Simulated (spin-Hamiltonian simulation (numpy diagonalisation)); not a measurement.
# Zeeman diagram of Cu²⁺

Levels of a spin Hamiltonian for Cu²⁺ in a compressed octahedron with the field along y. Spin S = 1/2; g = 2.1443, 2.1767 and 2.0270 along x, y and z; A⊥(⁶³Cu) = −139 MHz and A∥(⁶³Cu) = 295 MHz.

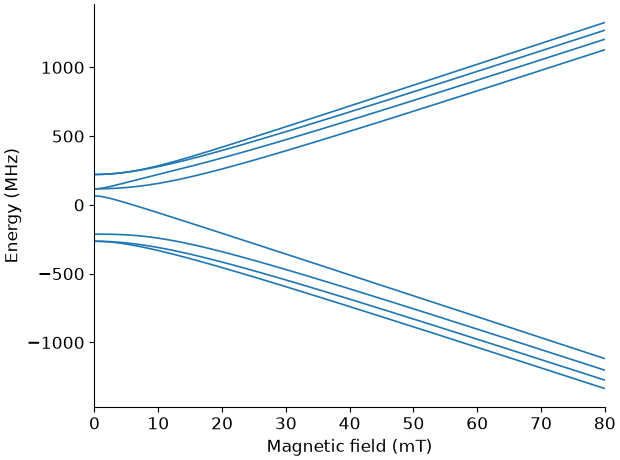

The diagram has 8 levels: 2S + 1 = 2 for the electron spin times 2I + 1 = 4 for the ⁶³Cu nucleus. At zero field they fall into five groups between 0 and 485 MHz above the lowest. The splitting comes from the hyperfine coupling alone. Towards strong fields the slopes approach ±g μ_B/2h = ±15.2 GHz/T.

Values given without a source come from calculations.
